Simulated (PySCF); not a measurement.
# Run report: CH9BN2, geometry relaxation

The run: geometry relaxation of CH9BN2, SMILES C[NH2+][BH2-]N. Method and program: PBE0-D3(BJ)/def2-SVP geometry optimisation, gas phase (PySCF 2.14.0).

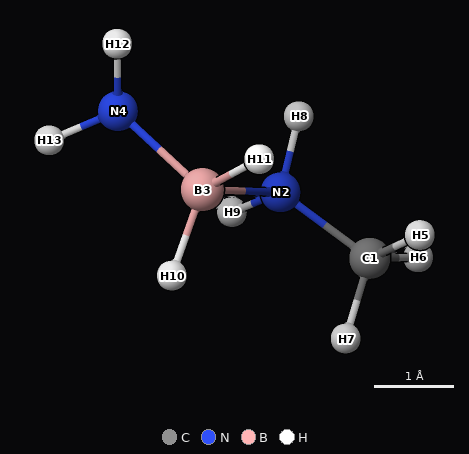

The starting structure (ball-and-stick view, seen at a tilt; atoms are numbered from 1 in the order of the input). Bond lengths as drawn: B–H 1.18 to 1.20 Å, B–N 1.53 to 1.71 Å, C–H 1.09 to 1.11 Å, C–N 1.42 Å and H–N 0.96 to 1.01 Å.

## Input
```
{"job": {"xc": "PBE0", "basis": "def2-SVP", "d3": "d3bj", "grid": 1, "shake": 0.01, "kind": "geom"}, "charge": 0, "multiplicity": 1}
C     -1.743860    -0.246950    -0.594900
N     -0.450570    -0.532680    -0.071650
B      0.774030     0.628090    -0.360640
N      1.981250     0.003280     0.348630
H     -2.107690     0.712320    -0.180980
H     -2.499600    -0.998820    -0.380760
H     -1.680440    -0.094940    -1.676870
H     -0.440540    -0.618210     0.935400
H     -0.072090    -1.380360    -0.441760
H      0.874940     0.659120    -1.531250
H      0.355610     1.618560     0.162560
H      2.317370     0.500050     1.155910
H      2.697410    -0.266350    -0.235270
```

The first line tells a small driver script what to run in PySCF; the rest is the geometry in Å.

Hardware: 1 CPU thread, shared host.

Command:
```bash
OMP_NUM_THREADS=1 python <driver script> task.json out
```

## Output
```
step   0  E = -177.55486694  max force = 0.060725
step   1  E = -177.56199900  max force = 0.009983
step   2  E = -177.56236915  max force = 0.002409
step   3  E = -177.56241028  max force = 0.000845
step   4  E = -177.56241738  max force = 0.000617
step   5  E = -177.56242273  max force = 0.000303
optimisation converged
```

## Trajectory as extended XYZ (Å, eV, eV/Å), 6 frames, from step=0 to step=5
```
13
Properties=species:S:1:pos:R:3:forces:R:3 step=0 energy=-4831.51402
C    -1.7439   -0.2470   -0.5949   -0.9782   1.0432  -0.2876
N    -0.4506   -0.5327   -0.0717    0.6420   0.9757   0.1105
B     0.7740    0.6281   -0.3606    1.0227  -1.3667   1.6066
N     1.9812    0.0033    0.3486   -3.1226   0.9247   0.8705
H    -2.1077    0.7123   -0.1810    0.1500  -0.1766  -0.0287
H    -2.4996   -0.9988   -0.3808   -0.2217  -0.4685   0.0914
H    -1.6804   -0.0949   -1.6769    0.0528  -0.0834  -0.1675
H    -0.4405   -0.6182    0.9354    0.0124  -0.1709   0.3968
H    -0.0721   -1.3804   -0.4418    0.4201  -0.8548  -0.2229
H     0.8749    0.6591   -1.5312   -0.0434   0.0652  -1.2794
H     0.3556    1.6186    0.1626   -0.3802   0.6190   0.2487
H     2.3174    0.5000    1.1559    0.2722   0.1459   0.1385
H     2.6974   -0.2663   -0.2353    2.1738  -0.6529  -1.4769
13
Properties=species:S:1:pos:R:3:forces:R:3 step=1 energy=-4831.70810
C    -1.9667   -0.0294   -0.4822    0.1132  -0.0848   0.0260
N    -0.6346   -0.3106    0.0498   -0.0427  -0.2072  -0.0004
B     0.5253    0.8414   -0.2429    0.1588   0.2252  -0.2178
N     1.7673    0.3410    0.4150    0.4794  -0.3834  -0.4612
H    -2.3131    0.9188   -0.0591   -0.0457   0.0949   0.0372
H    -2.6909   -0.8235   -0.2517   -0.0028  -0.0302   0.0096
H    -1.8899    0.0966   -1.5683    0.0048   0.0037  -0.0551
H    -0.6457   -0.4305    1.0643   -0.0230   0.0187   0.0108
H    -0.2505   -1.1890   -0.3123   -0.0910   0.1179   0.0095
H     0.5634    0.8886   -1.4866   -0.0562  -0.0138   0.1903
H     0.0369    1.8614    0.2597    0.0246  -0.0697  -0.0257
H     2.1641    0.9163    1.1455   -0.0059   0.0930   0.0491
H     2.5286    0.0585   -0.2177   -0.5134   0.2358   0.4278
13
Properties=species:S:1:pos:R:3:forces:R:3 step=2 energy=-4831.71817
C    -1.9661   -0.0287   -0.4811    0.0268   0.0014   0.0104
N    -0.6357   -0.3119    0.0494   -0.0357  -0.0640   0.0378
B     0.5330    0.8413   -0.2466    0.0649   0.1077  -0.0759
N     1.7705    0.3337    0.4135    0.1110  -0.1239  -0.0777
H    -2.3155    0.9224   -0.0579   -0.0046  -0.0090  -0.0065
H    -2.6883   -0.8252   -0.2491   -0.0101   0.0013  -0.0048
H    -1.8896    0.0958   -1.5691   -0.0073   0.0016  -0.0004
H    -0.6478   -0.4318    1.0640   -0.0047   0.0127  -0.0069
H    -0.2606   -1.1892   -0.3162   -0.0129   0.0163  -0.0079
H     0.5608    0.8888   -1.4831   -0.0166  -0.0127   0.0562
H     0.0474    1.8575    0.2587   -0.0013  -0.0155  -0.0034
H     2.1596    0.9184    1.1432   -0.0241   0.0284   0.0046
H     2.5263    0.0683   -0.2120   -0.0854   0.0555   0.0746
13
Properties=species:S:1:pos:R:3:forces:R:3 step=3 energy=-4831.71929
C    -1.9667   -0.0280   -0.4802    0.0092   0.0046   0.0016
N    -0.6369   -0.3134    0.0500   -0.0261  -0.0167   0.0142
B     0.5381    0.8408   -0.2485    0.0171   0.0339  -0.0081
N     1.7739    0.3281    0.4123   -0.0378  -0.0224   0.0262
H    -2.3157    0.9234   -0.0578   -0.0012  -0.0010   0.0004
H    -2.6915   -0.8226   -0.2491   -0.0008   0.0007  -0.0011
H    -1.8912    0.0967   -1.5684   -0.0007   0.0000   0.0015
H    -0.6490   -0.4321    1.0646    0.0004   0.0053  -0.0034
H    -0.2654   -1.1908   -0.3173    0.0070  -0.0040  -0.0028
H     0.5610    0.8876   -1.4819   -0.0012  -0.0103  -0.0019
H     0.0523    1.8548    0.2587   -0.0015   0.0034   0.0024
H     2.1544    0.9187    1.1424   -0.0078   0.0042   0.0044
H     2.5309    0.0762   -0.2111    0.0435   0.0022  -0.0334
13
Properties=species:S:1:pos:R:3:forces:R:3 step=4 energy=-4831.71948
C    -1.9668   -0.0270   -0.4797    0.0007   0.0029  -0.0002
N    -0.6377   -0.3140    0.0504   -0.0115  -0.0005   0.0026
B     0.5397    0.8404   -0.2495   -0.0032   0.0084   0.0067
N     1.7745    0.3249    0.4114   -0.0274  -0.0058   0.0167
H    -2.3153    0.9247   -0.0575    0.0010  -0.0017   0.0004
H    -2.6928   -0.8207   -0.2488   -0.0005   0.0008  -0.0007
H    -1.8914    0.0974   -1.5679   -0.0001   0.0004   0.0013
H    -0.6496   -0.4315    1.0650    0.0014   0.0019  -0.0008
H    -0.2667   -1.1917   -0.3169    0.0064  -0.0021   0.0008
H     0.5616    0.8862   -1.4824    0.0018  -0.0080  -0.0078
H     0.0541    1.8541    0.2586    0.0000   0.0050  -0.0002
H     2.1507    0.9158    1.1436   -0.0003  -0.0037   0.0042
H     2.5340    0.0810   -0.2127    0.0317   0.0025  -0.0229
13
Properties=species:S:1:pos:R:3:forces:R:3 step=5 energy=-4831.71963
C    -1.9674   -0.0254   -0.4792   -0.0044  -0.0004  -0.0006
N    -0.6390   -0.3142    0.0512    0.0071   0.0122  -0.0055
B     0.5411    0.8395   -0.2505   -0.0156  -0.0128   0.0149
N     1.7753    0.3202    0.4097    0.0004   0.0041  -0.0111
H    -2.3146    0.9268   -0.0573    0.0009   0.0003   0.0004
H    -2.6950   -0.8177   -0.2485    0.0012   0.0001   0.0003
H    -1.8917    0.0988   -1.5674    0.0009   0.0006   0.0002
H    -0.6507   -0.4300    1.0658   -0.0005  -0.0020   0.0014
H    -0.2680   -1.1923   -0.3153    0.0026   0.0001   0.0029
H     0.5626    0.8832   -1.4834    0.0036  -0.0035  -0.0047
H     0.0563    1.8536    0.2580    0.0021   0.0041  -0.0044
H     2.1471    0.9085    1.1466    0.0021  -0.0083   0.0046
H     2.5383    0.0886   -0.2162   -0.0005   0.0054   0.0015
```

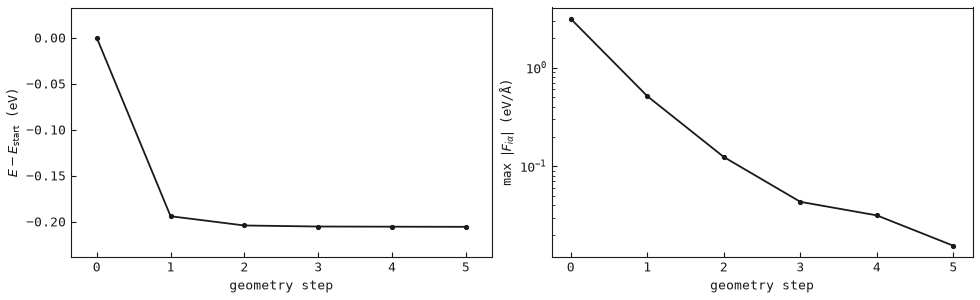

Progress of the relaxation, step by step (steps are counted from 0).

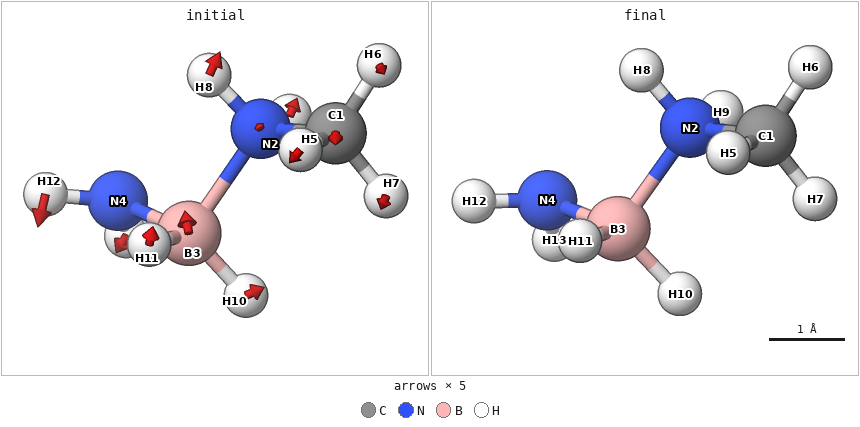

Before (left) and after (right) the relaxation, at one scale (ball-and-stick view, seen at a tilt). The red arrows give the displacements, magnified 5 times. H12 moves most after the best rigid fit: 0.094 Å. By element the largest moves are H 0.094 Å, B 0.069 Å, C 0.042 Å, N 0.021 Å. Among the contacts that change: B3–H10 1.175 → 1.234 Å, N4–H13 0.963 → 1.014 Å, B3–N4 1.533 → 1.493 Å, B3–H11 1.196 → 1.234 Å. Among the angles that change: H12–N4–H13 112.1° → 107.8°, H10–B3–H11 116.4° → 112.9°, N2–B3–N4 102.1° → 105.2°. Over 5 geometry steps the energy falls by 0.206 eV. The largest force component goes from 3.1 to 0.016 eV/Å. (Atoms are counted from 1 in the order of the input.)

## Key numbers

```json
{"quantity": "outcome", "value": "converged"}
{"quantity": "total energy", "value": "−177.562423 hartree"}
{"quantity": "dipole moment", "value": "3.82 D"}
{"quantity": "point group", "value": "C1"}
{"quantity": "wall time", "value": "17 s"}
{"quantity": "peak memory", "value": "0.41 GiB"}
```

Hardware used: one thread of Arm Neoverse V1. The machine was shared with other jobs.
